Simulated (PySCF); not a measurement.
**Run report: CH5AlS, excited-state calculation**

System: CH5AlS, SMILES C[S][AlH2].
Method: TDDFT BHandHLYP/def2-SVPD, vertical, gas phase, core orbitals frozen in the response (PySCF 2.14.0).

The run did not end well. The geometry comes from this level: GFN2-xTB.

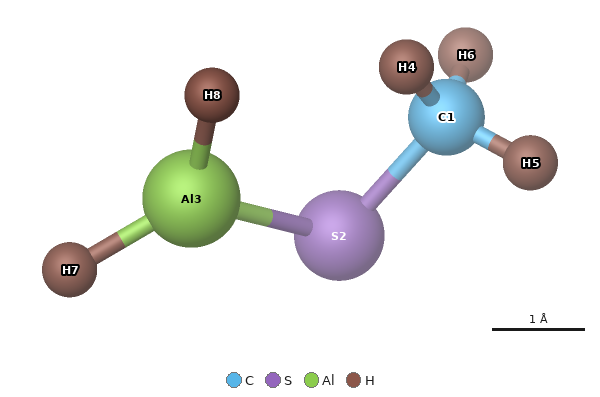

**Figure 1.** The structure as given in the input (ball-and-stick view, seen at a tilt; atoms are numbered from 1 in the order of the input). Sticks mark near contacts.

**Input file**
```
{"job": {"kind": "uv", "xc": "BHandHLYP", "basis": "def2-SVPD", "nstates": 25, "ntriplets": 5, "tda": false, "scf": {"diis": false, "max_cycle": 51}}, "charge": 0, "multiplicity": 1}
C     -1.347489    -0.054933     0.079619
S     -0.080539    -1.360237    -0.208266
Al     1.674451    -0.047611    -0.123931
H     -0.872480     0.922240     0.202152
H     -2.014375    -0.042277    -0.776414
H     -1.900174    -0.317952     0.975594
H      3.115769    -0.548927    -0.297128
H      1.433895     1.459109     0.123811
```

The first line tells a small driver script what to run in PySCF; the rest is the geometry in Å.

Machine: 1 CPU thread, shared host.

Launch command:
```bash
OMP_NUM_THREADS=1 python <driver script> task.json out
```

**Log**
```
final grid: 61704 points
cycle   1  E = -681.4803875562  dE = -5.312e-02  |g| = 2.251e-01  |ddm| = 2.827e+00
cycle   2  E = -681.4917775774  dE = -1.139e-02  |g| = 1.624e-01  |ddm| = 6.362e-01
cycle   3  E = -681.4939735302  dE = -2.196e-03  |g| = 1.450e-01  |ddm| = 5.073e-01
cycle   4  E = -681.4949819271  dE = -1.008e-03  |g| = 1.335e-01  |ddm| = 4.329e-01
cycle   5  E = -681.4959773850  dE = -9.955e-04  |g| = 1.234e-01  |ddm| = 3.937e-01
cycle   6  E = -681.4965612404  dE = -5.839e-04  |g| = 1.153e-01  |ddm| = 3.582e-01
cycle   7  E = -681.4971246975  dE = -5.635e-04  |g| = 1.086e-01  |ddm| = 3.296e-01
cycle   8  E = -681.4974562048  dE = -3.315e-04  |g| = 1.036e-01  |ddm| = 3.060e-01
cycle   9  E = -681.4977609191  dE = -3.047e-04  |g| = 9.967e-02  |ddm| = 2.867e-01
cycle  10  E = -681.4979259625  dE = -1.650e-04  |g| = 9.722e-02  |ddm| = 2.718e-01
cycle  11  E = -681.4980707270  dE = -1.448e-04  |g| = 9.529e-02  |ddm| = 2.603e-01
cycle  12  E = -681.4981249899  dE = -5.426e-05  |g| = 9.479e-02  |ddm| = 2.523e-01
cycle  13  E = -681.4981688217  dE = -4.383e-05  |g| = 9.427e-02  |ddm| = 2.467e-01
cycle  14  E = -681.4981477818  dE =  2.104e-05  |g| = 9.522e-02  |ddm| = 2.438e-01
cycle  15  E = -681.4981258338  dE =  2.195e-05  |g| = 9.561e-02  |ddm| = 2.425e-01
cycle  16  E = -681.4980514083  dE =  7.443e-05  |g| = 9.758e-02  |ddm| = 2.432e-01
cycle  17  E = -681.4979843947  dE =  6.701e-05  |g| = 9.855e-02  |ddm| = 2.449e-01
cycle  18  E = -681.4978695929  dE =  1.148e-04  |g| = 1.013e-01  |ddm| = 2.481e-01
cycle  19  E = -681.4977694679  dE =  1.001e-04  |g| = 1.026e-01  |ddm| = 2.518e-01
cycle  20  E = -681.4976215082  dE =  1.480e-04  |g| = 1.058e-01  |ddm| = 2.567e-01
cycle  21  E = -681.4974948811  dE =  1.266e-04  |g| = 1.074e-01  |ddm| = 2.617e-01
cycle  22  E = -681.4973172098  dE =  1.777e-04  |g| = 1.111e-01  |ddm| = 2.678e-01
cycle  23  E = -681.4971673936  dE =  1.498e-04  |g| = 1.128e-01  |ddm| = 2.738e-01
cycle  24  E = -681.4969609580  dE =  2.064e-04  |g| = 1.169e-01  |ddm| = 2.808e-01
cycle  25  E = -681.4967891947  dE =  1.718e-04  |g| = 1.187e-01  |ddm| = 2.875e-01
cycle  26  E = -681.4965532260  dE =  2.360e-04  |g| = 1.232e-01  |ddm| = 2.952e-01
cycle  27  E = -681.4963594162  dE =  1.938e-04  |g| = 1.250e-01  |ddm| = 3.025e-01
cycle  28  E = -681.4960918928  dE =  2.675e-04  |g| = 1.299e-01  |ddm| = 3.108e-01
cycle  29  E = -681.4958750250  dE =  2.169e-04  |g| = 1.317e-01  |ddm| = 3.187e-01
cycle  30  E = -681.4955729303  dE =  3.021e-04  |g| = 1.371e-01  |ddm| = 3.276e-01
cycle  31  E = -681.4953313281  dE =  2.416e-04  |g| = 1.389e-01  |ddm| = 3.361e-01
cycle  32  E = -681.4949907727  dE =  3.406e-04  |g| = 1.447e-01  |ddm| = 3.456e-01
cycle  33  E = -681.4947222290  dE =  2.685e-04  |g| = 1.465e-01  |ddm| = 3.545e-01
cycle  34  E = -681.4943384825  dE =  3.837e-04  |g| = 1.528e-01  |ddm| = 3.646e-01
cycle  35  E = -681.4940403229  dE =  2.982e-04  |g| = 1.546e-01  |ddm| = 3.741e-01
cycle  36  E = -681.4936077800  dE =  4.325e-04  |g| = 1.613e-01  |ddm| = 3.848e-01
cycle  37  E = -681.4932768807  dE =  3.309e-04  |g| = 1.631e-01  |ddm| = 3.948e-01
cycle  38  E = -681.4927889758  dE =  4.879e-04  |g| = 1.704e-01  |ddm| = 4.063e-01
cycle  39  E = -681.4924217484  dE =  3.672e-04  |g| = 1.721e-01  |ddm| = 4.169e-01
cycle  40  E = -681.4918708256  dE =  5.509e-04  |g| = 1.801e-01  |ddm| = 4.290e-01
cycle  41  E = -681.4914631779  dE =  4.076e-04  |g| = 1.817e-01  |ddm| = 4.403e-01
cycle  42  E = -681.4908403149  dE =  6.229e-04  |g| = 1.903e-01  |ddm| = 4.532e-01
cycle  43  E = -681.4903875899  dE =  4.527e-04  |g| = 1.919e-01  |ddm| = 4.651e-01
cycle  44  E = -681.4896823730  dE =  7.052e-04  |g| = 2.013e-01  |ddm| = 4.789e-01
cycle  45  E = -681.4891792660  dE =  5.031e-04  |g| = 2.028e-01  |ddm| = 4.915e-01
cycle  46  E = -681.4883795064  dE =  7.998e-04  |g| = 2.129e-01  |ddm| = 5.062e-01
cycle  47  E = -681.4878199583  dE =  5.595e-04  |g| = 2.143e-01  |ddm| = 5.196e-01
cycle  48  E = -681.4869113367  dE =  9.086e-04  |g| = 2.253e-01  |ddm| = 5.353e-01
cycle  49  E = -681.4862883985  dE =  6.229e-04  |g| = 2.265e-01  |ddm| = 5.495e-01
cycle  50  E = -681.4852540186  dE =  1.034e-03  |g| = 2.385e-01  |ddm| = 5.663e-01
cycle  51  E = -681.4845596792  dE =  6.943e-04  |g| = 2.395e-01  |ddm| = 5.813e-01
SCF not converged, last energy = -681.4845596792
```

**Outcome**

- outcome: not converged
- total energy: −681.484560 hartree
- HOMO: −8.39 eV
- LUMO: −0.61 eV
- dipole moment: 2.42 D
- wall time: 8.4 s
- peak memory: 0.5 GiB

**What went wrong**

Some settings of this run were drawn to be unusual or wrong. The run did not converge. At least one of its steps failed, so the values that rest on that step are not results.

Hardware: one thread of Arm Neoverse V1. The machine was shared with other jobs.
